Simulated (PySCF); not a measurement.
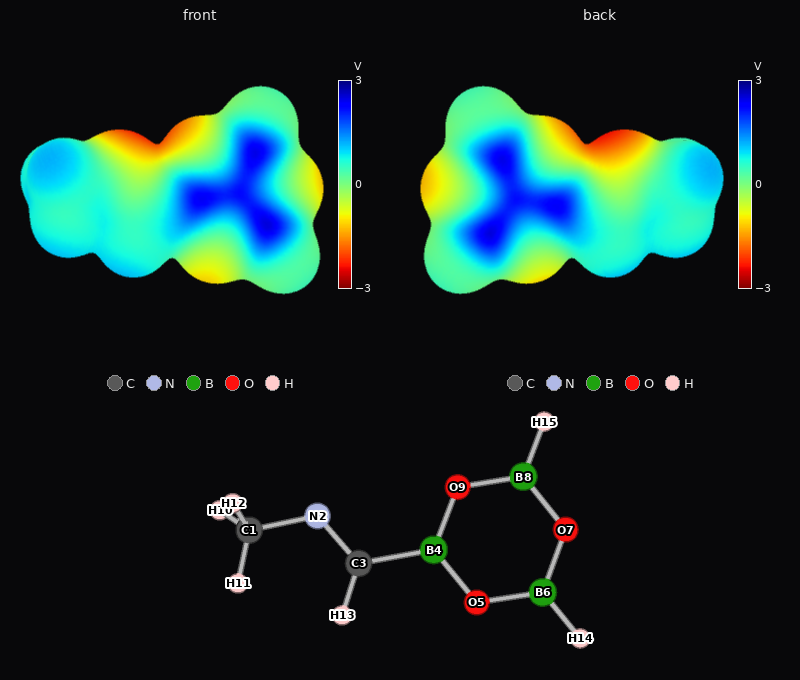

*C2H6B3NO3. The electrostatic potential painted on the density surface at 0.004 e/bohr³, seen from the front and from behind; red is negative and blue positive. The bare structure is drawn below in the same view.*

Geometry: PBE0-D3(BJ)/def2-SVP.

Level of theory: PBE0/pcSseg-1, SCF density, gas phase, non-relativistic in PySCF.

```xyz
15

C     3.6190   -0.2447    0.3785
N     2.2288    0.0885    0.4371
C     1.4141   -0.5188   -0.3293
B    -0.1158   -0.1850   -0.2901
O    -0.9687   -0.8706   -1.1265
B    -2.3124   -0.6033   -1.1208
O    -2.8071    0.3418   -0.2624
B    -1.9665    1.0354    0.5734
O    -0.6270    0.7664    0.5537
H     3.9550   -0.5604    1.3801
H     3.8690   -1.0368   -0.3556
H     4.1966    0.6642    0.1410
H     1.7711   -1.2973   -1.0405
H    -3.0508   -1.1923   -1.8646
H    -2.4106    1.8727    1.3126
```

Describe the electrostatic potential map.

Answer. The most negative region (about −2.3 V) lies over N2, the most positive (about +2.4 V) over B4, B6 and B8. N2 is a likely acceptor of a hydrogen bond.

Cost: the PBE0/pcSseg-1 NMR shielding run behind this (15 atoms in its input) took 31 s of wall time on one thread of Arm Neoverse V2, with a peak memory of 1 GiB. The host was shared with other jobs.
